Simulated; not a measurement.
**Nudged elastic band of CH7O3Si (part 1 of 2)**

System: CH7O3Si, multiplicity 2.
Method: UKS BHLYP-D4/def2-SVP.

It belongs to a series of runs on one base structure; here: band between the two ends.

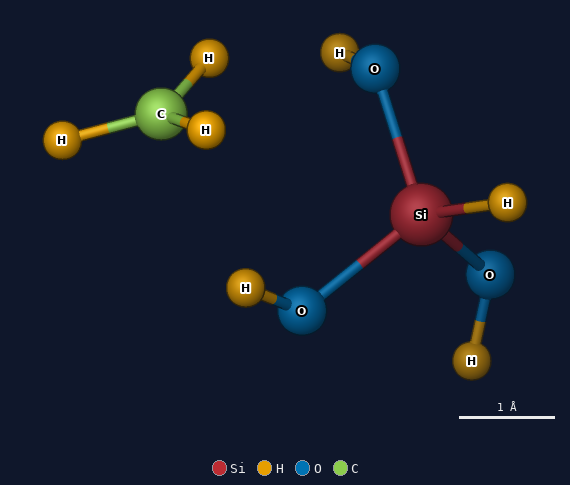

*The structure as given in the input (ball-and-stick view, seen at a tilt).*

Bond lengths as drawn: C–H 1.08 Å, H–O 0.95 to 0.96 Å, H–Si 1.47 Å and O–Si 1.64 Å.

**Input file**
```yaml
crystal:
  periodic: [false, false, false]
  atoms:
    - { symbol: Si, position_ang: [0.553576, 0.094238, -0.077955] }
    - { symbol: H, position_ang: [1.775009, 0.654721, 0.509949] }
    - { symbol: O, position_ang: [0.669392, -0.144832, -1.696898] }
    - { symbol: H, position_ang: [0.786047, -1.042207, -1.997601] }
    - { symbol: O, position_ang: [-0.613028, 1.215004, 0.217198] }
    - { symbol: H, position_ang: [-1.410003, 1.171438, -0.305976] }
    - { symbol: O, position_ang: [0.196764, -1.383066, 0.550099] }
    - { symbol: H, position_ang: [0.019741, -1.43736, 1.488559] }
    - { symbol: C, position_ang: [-0.751109, -0.218843, 3.393529] }
    - { symbol: H, position_ang: [-1.487066, -0.95556, 3.696666] }
    - { symbol: H, position_ang: [0.171943, -0.126145, 3.95538] }
    - { symbol: H, position_ang: [-1.003966, 0.524011, 2.645348] }
magnetization:
  spin_polarized: true
  initial_magnetization: 1
basis:
  gaussian: { orbitals: def2-SVP }
hamiltonian:
  xc: { name: BHLYP }
  dispersion: d4
neb:
  order_check: false
  images: 9
  f_tol: 0.05
  max_iterations: 60
  final_atoms:
    - { symbol: Si, position_ang: [-0.12196764, -0.34854798, -0.48510701] }
    - { symbol: H, position_ang: [-0.07982226, 0.08909781, 2.64934382] }
    - { symbol: O, position_ang: [1.41515858, -0.54797039, -1.0414939] }
    - { symbol: H, position_ang: [2.02698353, 0.17760642, -0.94438014] }
    - { symbol: O, position_ang: [-0.78731363, 0.94956346, -1.24951563] }
    - { symbol: H, position_ang: [-1.70814302, 1.14191677, -1.08968225] }
    - { symbol: O, position_ang: [-0.99473555, -1.68688612, -0.88364495] }
    - { symbol: H, position_ang: [-0.68140178, -2.53519237, -0.58019579] }
    - { symbol: C, position_ang: [-0.0482785, 0.2401498, 3.73018464] }
    - { symbol: H, position_ang: [-0.4128207, -0.65675011, 4.23434841] }
    - { symbol: H, position_ang: [0.97919384, 0.43898546, 4.0404088] }
    - { symbol: H, position_ang: [-0.67955288, 1.08942623, 3.99803202] }
  initial_path:
    images:
      - { positions_ang: [[0.553576, 0.094238, -0.077955], [1.775009, 0.654721, 0.509949], [0.669392, -0.144832, -1.696898], [0.786047, -1.042207, -1.997601], [-0.613028, 1.215004, 0.217198], [-1.410003, 1.171438, -0.305976], [0.196764, -1.383066, 0.550099], [0.019741, -1.43736, 1.488559], [-0.751109, -0.218843, 3.393529], [-1.487066, -0.95556, 3.696666], [0.171943, -0.126145, 3.95538], [-1.003966, 0.524011, 2.645348]] }
      - { positions_ang: [[0.43782166, 0.07096856, -0.06328679], [1.42015361, 0.52860293, 0.74887202], [0.84484941, -0.10192046, -1.47564088], [1.01388386, -1.00609476, -1.73566357], [-0.67366281, 1.22732453, 0.05657802], [-1.49987621, 1.13229752, -0.40197311], [0.01142848, -1.39803917, 0.33712959], [-0.21222042, -1.53630973, 1.24624191], [-0.59646498, -0.16262275, 3.33760047], [-1.28492784, -0.93325979, 3.66066196], [0.3523043, -0.08220056, 3.85785683], [-0.90598907, 0.61265267, 2.80992155]] }
      - { positions_ang: [[0.32206732, 0.04769912, -0.04861858], [1.06529823, 0.40248486, 0.98779504], [1.02030681, -0.05900892, -1.25438375], [1.24172072, -0.96998252, -1.47372614], [-0.73429762, 1.23964507, -0.10404196], [-1.58974941, 1.09315704, -0.49797022], [-0.17390704, -1.41301234, 0.12416018], [-0.44418184, -1.63525946, 1.00392482], [-0.44182095, -0.1064025, 3.28167194], [-1.08278967, -0.91095958, 3.62465792], [0.5326656, -0.03825612, 3.76033366], [-0.80801214, 0.70129435, 2.9744951]] }
      - { positions_ang: [[0.20631298, 0.02442969, -0.03395037], [0.71044284, 0.27636679, 1.22671806], [1.19576422, -0.01609738, -1.03312663], [1.46955758, -0.93387028, -1.21178871], [-0.79493242, 1.2519656, -0.26466194], [-1.67962262, 1.05401656, -0.59396733], [-0.35924256, -1.42798552, -0.08880924], [-0.67614326, -1.73420919, 0.76160773], [-0.28717693, -0.05018226, 3.22574341], [-0.88065151, -0.88865936, 3.58865388], [0.71302689, 0.00568832, 3.66281049], [-0.71003522, 0.78993602, 3.13906865]] }
      - { positions_ang: [[0.09055864, 0.00116025, -0.01928217], [0.35558746, 0.15024872, 1.46564108], [1.37122163, 0.02681416, -0.8118695], [1.69739444, -0.89775803, -0.94985128], [-0.85556723, 1.26428614, -0.42528192], [-1.76949583, 1.01487607, -0.68996444], [-0.54457808, -1.44295869, -0.30177865], [-0.90810468, -1.83315892, 0.51929064], [-0.13253291, 0.00603799, 3.16981488], [-0.67851335, -0.86635915, 3.55264984], [0.89338819, 0.04963277, 3.56528733], [-0.61205829, 0.8785777, 3.3036422]] }
      - { positions_ang: [[-0.0251957, -0.02210919, -0.00461396], [0.00073207, 0.02413065, 1.7045641], [1.54667904, 0.0697257, -0.59061238], [1.92523131, -0.86164579, -0.68791386], [-0.91620204, 1.27660667, -0.5859019], [-1.85936903, 0.97573559, -0.78596155], [-0.7299136, -1.45793186, -0.51474806], [-1.1400661, -1.93210865, 0.27697355], [0.02211111, 0.06225824, 3.11388636], [-0.47637518, -0.84405894, 3.5166458], [1.07374949, 0.09357721, 3.46776416], [-0.51408136, 0.96721937, 3.46821575]] }
      - { positions_ang: [[-0.04455009, -0.08739695, -0.10071257], [-0.01537879, 0.03712408, 1.89352004], [1.52037494, -0.05381352, -0.68078868], [1.94558175, -0.65379535, -0.73920711], [-0.89042436, 1.21119803, -0.71862465], [-1.82912383, 1.00897183, -0.84670569], [-0.78287799, -1.50372271, -0.58852744], [-1.04833323, -2.0527254, 0.10553968], [0.00803319, 0.09783655, 3.23714601], [-0.46366429, -0.80659717, 3.66018632], [1.05483836, 0.16265886, 3.58229309], [-0.54717566, 0.99166074, 3.574179]] }
      - { positions_ang: [[-0.06390448, -0.15268471, -0.19681118], [-0.03148966, 0.05011752, 2.08247599], [1.49407085, -0.17735273, -0.77096499], [1.9659322, -0.44594491, -0.79050037], [-0.86464668, 1.14578939, -0.8513474], [-1.79887863, 1.04220806, -0.90744983], [-0.83584238, -1.54951356, -0.66230682], [-0.95660037, -2.17334214, -0.06589419], [-0.00604473, 0.13341486, 3.36040567], [-0.45095339, -0.76913541, 3.80372684], [1.03592723, 0.23174051, 3.69682201], [-0.58026997, 1.01610212, 3.68014226]] }
      - { positions_ang: [[-0.08325887, -0.21797246, -0.29290979], [-0.04760053, 0.06311095, 2.27143193], [1.46776676, -0.30089195, -0.86114129], [1.98628264, -0.23809446, -0.84179363], [-0.83886899, 1.08038074, -0.98407014], [-1.76863342, 1.0754443, -0.96819397], [-0.88880677, -1.59530442, -0.7360862], [-0.86486751, -2.29395888, -0.23732806], [-0.02012266, 0.16899318, 3.48366533], [-0.43824249, -0.73167364, 3.94726736], [1.0170161, 0.30082216, 3.81135094], [-0.61336427, 1.04054349, 3.78610551]] }
      - { positions_ang: [[-0.10261325, -0.28326022, -0.3890084], [-0.06371139, 0.07610438, 2.46038787], [1.44146267, -0.42443117, -0.95131759], [2.00663309, -0.03024402, -0.89308688], [-0.81309131, 1.0149721, -1.11679289], [-1.73838822, 1.10868054, -1.02893811], [-0.94177116, -1.64109527, -0.80986558], [-0.77313465, -2.41457563, -0.40876192], [-0.03420058, 0.20457149, 3.60692498], [-0.4255316, -0.69421188, 4.09080789], [0.99810497, 0.36990381, 3.92587987], [-0.64645857, 1.06498486, 3.89206877]] }
      - { positions_ang: [[-0.12196764, -0.34854798, -0.48510701], [-0.07982226, 0.08909781, 2.64934382], [1.41515858, -0.54797039, -1.0414939], [2.02698353, 0.17760642, -0.94438014], [-0.78731363, 0.94956346, -1.24951563], [-1.70814302, 1.14191677, -1.08968225], [-0.99473555, -1.68688612, -0.88364495], [-0.68140178, -2.53519237, -0.58019579], [-0.0482785, 0.2401498, 3.73018464], [-0.4128207, -0.65675011, 4.23434841], [0.97919384, 0.43898546, 4.0404088], [-0.67955288, 1.08942623, 3.99803202]] }
```

Machine: 4 threads of AMD EPYC (Zen 5), 32 GiB of memory available, shared host.

Launch command:
```bash
dft run input.yaml --threads 4 --pin off --max-ram 5120MiB --backend cpu --events-out ev --progress --plain --runs-dir out
```

**Output**
```
Engine: dft, x86_64-unknown-linux-gnu
Functional definition: BHLYP
  parameter a = 0.5
  exchange = (1 - a)*b88_x + a*exact_x
  correlation = lyp_c
1135 factors; integrals over basis functions are off by at most 4.2e-4 eV
mean field evaluation 1: about -15151.5954 eV, gradient 4.9e1 eV
mean field evaluation 2: about -15151.1940 eV, gradient 5.0e1 eV
mean field evaluation 4: about -15159.8185 eV, gradient 9.0e-1 eV
mean field evaluation 8: about -15159.8509 eV, gradient 4.5e-2 eV
mean field evaluation 16: about -15159.8509 eV, gradient 4.1e-5 eV
mean field -15159.85087539 eV, -557.1142439546 hartree, gradient 4.1e-5 eV, S^2 0.754400; 0 other end points of the search recorded, 0 dependent functions left out
the calculation of the forces begins
reference -15159.85105167 eV, -557.1142504328 hartree; 26, 25 occupied and 83, 84 virtual orbitals, 1135 factors
1135 factors; integrals over basis functions are off by at most 1.2e-3 eV
mean field evaluation 32: about -15160.0609 eV, gradient 7.0e-5 eV
mean field -15160.06091985 eV, -557.1219629461 hartree, gradient 1.6e-5 eV, S^2 0.752602; 0 other end points of the search recorded, 0 dependent functions left out
[... from here on the field's lines of each further geometry are left out, up to the last ...]
NEB iter   1: max|band force component| = 1.449e2 eV/Å  barrier→ = 18.4102 eV  barrier← = 18.5781 eV  Δτ_max = 0.2000 Å  (334 SCF iters)
NEB iter   2: max|band force component| = 2.866e1 eV/Å  barrier→ = 2.8687 eV  barrier← = 3.0365 eV  Δτ_max = 0.2000 Å  (311 SCF iters)
NEB iter   3: max|band force component| = 1.772e1 eV/Å  barrier→ = 1.4090 eV  barrier← = 1.5768 eV  Δτ_max = 0.2000 Å  (292 SCF iters)
NEB iter   4: max|band force component| = 7.114e0 eV/Å  barrier→ = 0.4727 eV  barrier← = 0.6405 eV  Δτ_max = 0.1998 Å  (290 SCF iters)
NEB iter   5: max|band force component| = 2.959e0 eV/Å  barrier→ = 0.7225 eV  barrier← = 0.8903 eV  Δτ_max = 0.2000 Å  (297 SCF iters)
NEB iter   6: max|band force component| = 3.375e0 eV/Å  barrier→ = 0.9529 eV  barrier← = 1.1207 eV  Δτ_max = 0.1003 Å  (302 SCF iters)
NEB iter   7: max|band force component| = 2.781e0 eV/Å  barrier→ = 0.8679 eV  barrier← = 1.0358 eV  Δτ_max = 0.0506 Å  (294 SCF iters)
NEB iter   8: max|band force component| = 2.015e0 eV/Å  barrier→ = 0.8394 eV  barrier← = 1.0072 eV  Δτ_max = 0.0508 Å  (295 SCF iters)
NEB iter   9: max|band force component| = 5.540e-1 eV/Å  barrier→ = 0.7961 eV  barrier← = 0.9640 eV  Δτ_max = 0.1009 Å  (293 SCF iters)
NEB iter  10: max|band force component| = 1.478e0 eV/Å  barrier→ = 0.6936 eV  barrier← = 0.8614 eV  Δτ_max = 0.0512 Å  (291 SCF iters)
NEB iter  11: max|band force component| = 5.223e-1 eV/Å  barrier→ = 0.6461 eV  barrier← = 0.8139 eV  CI = image 5  Δτ_max = 0.1009 Å  (297 SCF iters)
NEB iter  12: max|band force component| = 1.073e0 eV/Å  barrier→ = 0.7967 eV  barrier← = 0.9645 eV  CI = image 5  Δτ_max = 0.0507 Å  (289 SCF iters)
NEB iter  13: max|band force component| = 4.933e-1 eV/Å  barrier→ = 0.8024 eV  barrier← = 0.9702 eV  CI = image 5  Δτ_max = 0.1017 Å  (293 SCF iters)
NEB iter  14: max|band force component| = 3.916e-1 eV/Å  barrier→ = 0.7863 eV  barrier← = 0.9541 eV  CI = image 5  Δτ_max = 0.1867 Å  (291 SCF iters)
NEB iter  15: max|band force component| = 8.652e-1 eV/Å  barrier→ = 0.7635 eV  barrier← = 0.9313 eV  CI = image 5  Δτ_max = 0.1037 Å  (301 SCF iters)
NEB iter  16: max|band force component| = 3.055e-1 eV/Å  barrier→ = 0.7435 eV  barrier← = 0.9113 eV  CI = image 5  Δτ_max = 0.1967 Å  (293 SCF iters)
NEB iter  17: max|band force component| = 1.348e0 eV/Å  barrier→ = 0.7085 eV  barrier← = 0.8763 eV  CI = image 5  Δτ_max = 0.1009 Å  (297 SCF iters)
NEB iter  18: max|band force component| = 1.731e-1 eV/Å  barrier→ = 0.6934 eV  barrier← = 0.8613 eV  CI = image 5  Δτ_max = 0.1991 Å  (289 SCF iters)
NEB iter  19: max|band force component| = 1.417e0 eV/Å  barrier→ = 0.6835 eV  barrier← = 0.8513 eV  CI = image 5  Δτ_max = 0.1049 Å  (309 SCF iters)
NEB iter  20: max|band force component| = 8.398e-1 eV/Å  barrier→ = 0.6810 eV  barrier← = 0.8488 eV  CI = image 5  Δτ_max = 0.1011 Å  (284 SCF iters)
NEB iter  21: max|band force component| = 2.658e-1 eV/Å  barrier→ = 0.6801 eV  barrier← = 0.8479 eV  CI = image 5  Δτ_max = 0.2000 Å  (283 SCF iters)
NEB iter  22: max|band force component| = 3.554e0 eV/Å  barrier→ = 0.6796 eV  barrier← = 0.8474 eV  CI = image 5  Δτ_max = 0.1020 Å  (296 SCF iters)
NEB iter  23: max|band force component| = 9.182e-1 eV/Å  barrier→ = 0.6795 eV  barrier← = 0.8473 eV  CI = image 5  Δτ_max = 0.2000 Å  (292 SCF iters)
NEB iter  24: max|band force component| = 5.921e-1 eV/Å  barrier→ = 0.6793 eV  barrier← = 0.8472 eV  CI = image 5  Δτ_max = 0.1994 Å  (286 SCF iters)
NEB iter  25: max|band force component| = 1.307e0 eV/Å  barrier→ = 0.6792 eV  barrier← = 0.8470 eV  CI = image 5  Δτ_max = 0.1004 Å  (286 SCF iters)
NEB iter  26: max|band force component| = 3.447e-1 eV/Å  barrier→ = 0.6790 eV  barrier← = 0.8468 eV  CI = image 5  Δτ_max = 0.1990 Å  (275 SCF iters)
NEB iter  27: max|band force component| = 1.787e0 eV/Å  barrier→ = 0.6790 eV  barrier← = 0.8468 eV  CI = image 5  Δτ_max = 0.1013 Å  (291 SCF iters)
NEB iter  28: max|band force component| = 2.246e0 eV/Å  barrier→ = 0.6789 eV  barrier← = 0.8468 eV  CI = image 5  Δτ_max = 0.0512 Å  (284 SCF iters)
NEB iter  29: max|band force component| = 4.378e-1 eV/Å  barrier→ = 0.6789 eV  barrier← = 0.8467 eV  CI = image 5  Δτ_max = 0.0989 Å  (282 SCF iters)
NEB iter  30: max|band force component| = 4.119e-1 eV/Å  barrier→ = 0.6789 eV  barrier← = 0.8467 eV  CI = image 5  Δτ_max = 0.0991 Å  (278 SCF iters)
NEB iter  31: max|band force component| = 1.069e0 eV/Å  barrier→ = 0.6789 eV  barrier← = 0.8467 eV  CI = image 5  Δτ_max = 0.0504 Å  (273 SCF iters)
NEB iter  32: max|band force component| = 1.428e0 eV/Å  barrier→ = 0.6789 eV  barrier← = 0.8467 eV  CI = image 5  Δτ_max = 0.0253 Å  (282 SCF iters)
NEB iter  33: max|band force component| = 4.114e-1 eV/Å  barrier→ = 0.6788 eV  barrier← = 0.8467 eV  CI = image 5  Δτ_max = 0.0502 Å  (289 SCF iters)
NEB iter  34: max|band force component| = 1.557e-1 eV/Å  barrier→ = 0.6788 eV  barrier← = 0.8466 eV  CI = image 5  Δτ_max = 0.0503 Å  (283 SCF iters)
NEB iter  35: max|band force component| = 5.163e-1 eV/Å  barrier→ = 0.6788 eV  barrier← = 0.8466 eV  CI = image 5  Δτ_max = 0.0253 Å  (262 SCF iters)
NEB iter  36: max|band force component| = 1.025e-1 eV/Å  barrier→ = 0.6788 eV  barrier← = 0.8466 eV  CI = image 5  Δτ_max = 0.0501 Å  (285 SCF iters)
NEB iter  37: max|band force component| = 1.624e-1 eV/Å  barrier→ = 0.6788 eV  barrier← = 0.8466 eV  CI = image 5  Δτ_max = 0.0252 Å  (285 SCF iters)
NEB iter  38: max|band force component| = 2.782e-1 eV/Å  barrier→ = 0.6788 eV  barrier← = 0.8466 eV  CI = image 5  Δτ_max = 0.0125 Å  (277 SCF iters)
NEB iter  39: max|band force component| = 1.221e-1 eV/Å  barrier→ = 0.6787 eV  barrier← = 0.8466 eV  CI = image 5  Δτ_max = 0.0250 Å  (255 SCF iters)
NEB iter  40: max|band force component| = 1.297e-1 eV/Å  barrier→ = 0.6787 eV  barrier← = 0.8466 eV  CI = image 5  Δτ_max = 0.0125 Å  (289 SCF iters)
NEB iter  41: max|band force component| = 5.881e-2 eV/Å  barrier→ = 0.6787 eV  barrier← = 0.8465 eV  CI = image 5  Δτ_max = 0.0251 Å  (256 SCF iters)
NEB iter  42: max|band force component| = 1.862e-1 eV/Å  barrier→ = 0.6787 eV  barrier← = 0.8465 eV  CI = image 5  Δτ_max = 0.0125 Å  (262 SCF iters)
NEB iter  43: max|band force component| = 5.982e-2 eV/Å  barrier→ = 0.6787 eV  barrier← = 0.8465 eV  CI = image 5  Δτ_max = 0.0251 Å  (262 SCF iters)
NEB iter  44: max|band force component| = 1.277e-1 eV/Å  barrier→ = 0.6787 eV  barrier← = 0.8465 eV  CI = image 5  Δτ_max = 0.0125 Å  (262 SCF iters)
```

The BHLYP-D4/def2-SVP path search behind this (12 atoms in its input) took 6.5 min (wall time) on 4 threads of AMD EPYC 9R45 (Zen 5). The machine was shared, so the time is rough. The program was a development build.
